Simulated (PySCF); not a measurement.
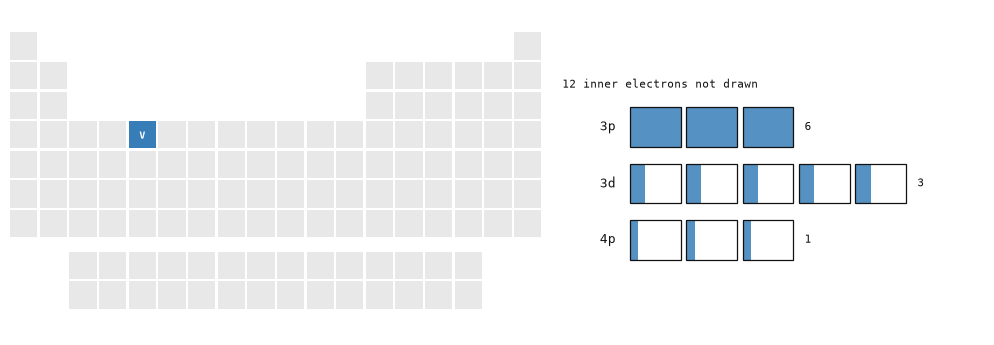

Figure 1. Left, the place of vanadium in the periodic table; right, the outer shells of the nominal configuration: a box for each of the 2l + 1 orbitals, shaded by the share of the shell that is filled, with the electron count at the right.

Run report: V⁺, atomic calculation

System: V⁺, configuration 1s2 2s2 2p6 3s2 3p6 3d3 4p1, multiplicity 5.
Method: unrestricted M06, aug-cc-pVTZ-DK, spin-free X2C-1e, Gaussian nucleus (PySCF).

The program's output (extracts):
```
damping factor = 0
level_shift factor = 0
DIIS = <class 'pyscf.scf.diis.CDIIS'>
diis_start_cycle = 1
diis_space = 10
diis_damp = 0
SCF conv_tol = 1e-09
SCF conv_tol_grad = None
number electrons alpha = 13  beta = 9
XC functionals = M06
    Y. Zhao and D. G. Truhlar.,  Theor. Chem. Acc. 120, 215 (2008)
    Y. Zhao and D. G. Truhlar.,  Theor. Chem. Acc. 120, 215 (2008)
cycle= 1 E= -948.728486437857  delta_E= -0.00667  |g|= 0.00976  |ddm|= 2.03
cycle= 2 E= -948.728553734245  delta_E= -6.73e-05  |g|= 0.00266  |ddm|= 0.68
cycle= 3 E= -948.72855653642  delta_E= -2.8e-06  |g|= 0.00179  |ddm|= 0.0924
cycle= 4 E= -948.728557390856  delta_E= -8.54e-07  |g|= 0.000119  |ddm|= 0.0251
cycle= 5 E= -948.728557399889  delta_E= -9.03e-09  |g|= 1.04e-05  |ddm|= 0.00946
cycle= 6 E= -948.728557399962  delta_E= -7.28e-11  |g|= 8.69e-07  |ddm|= 0.000136
converged SCF energy = -948.728557399962  <S^2> = 6.0004514  2S+1 = 5.0001805
```

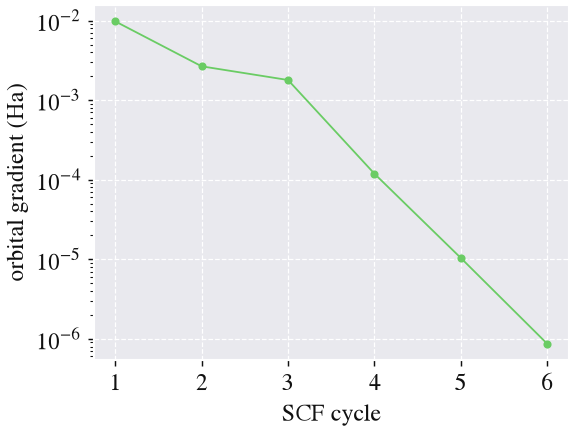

Figure 2. Convergence: orbital gradient against the SCF cycle. The residual falls at every step. It goes from 0.0098 to 8.7×10⁻⁷ in 6 steps.

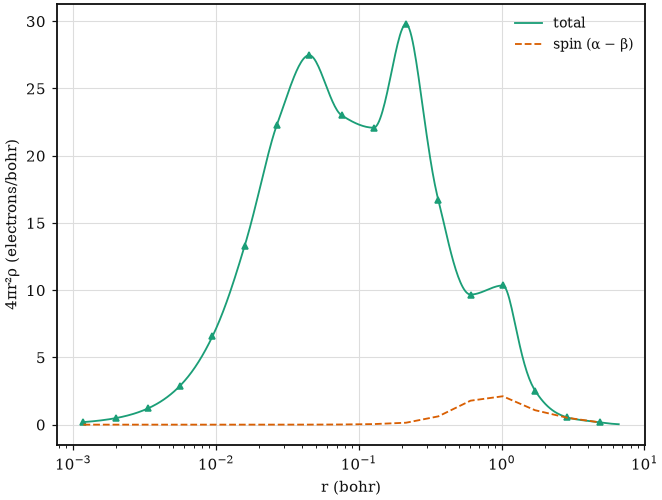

Figure 3. Spherically averaged radial density 4πr²ρ of the mean field and its spin part; markers are the stored points, which are sparse, and the line is a monotone interpolation between them. The largest stored value is 29.8 electrons/bohr at r = 0.21 bohr. Root-mean-square radii of the shells: 2p 0.304, 2s 0.334, 3s 1.02, 3p 1.10, 3d 1.52, 4p 3.95 bohr.

Input:
```python
from pyscf import gto, scf, dft, mp, cc
import basis_set_exchange as bse
mol = gto.M(atom="V 0 0 0", charge=1, spin=4, symmetry="D2h",
            basis=gto.basis.parse(bse.get_basis("aug-cc-pVTZ-DK", elements=["V"], fmt="nwchem")),
            nucmod="G")
mf = dft.UKS(mol, xc="M06").sfx2c1e()
mf.irrep_nelec = {'Ag': (3, 3), 'B1g': (1, 0), 'B2g': (1, 0), 'B3g': (1, 0), 'B1u': (2, 2), 'B2u': (3, 2), 'B3u': (2, 2)}
mf.kernel()
```

The script is an equivalent of what the driver set up; the driver started from orbitals of its own, so the log can be shorter than this script's would be, and it computed the properties (radii, ⟨L²⟩, response) afterwards. It held the occupations shell by shell, which the script's counts by irreducible representation don't always enforce.

Results in brief:

```tsv
quantity	value
outcome	converged
total energy	−948.728557 hartree
⟨S²⟩	6.000
⟨L²⟩	14.01
SCF iterations	6
hardware	1 CPU thread, shared host
CPU time	6.5 s (integrals apart)
```

Notes:

The driver held the occupations shell by shell, and empty d and s levels lie below the filled 4p. This is not the ground configuration of the species. ⟨L²⟩ departs from that of the intended term, so the determinant mixes terms.
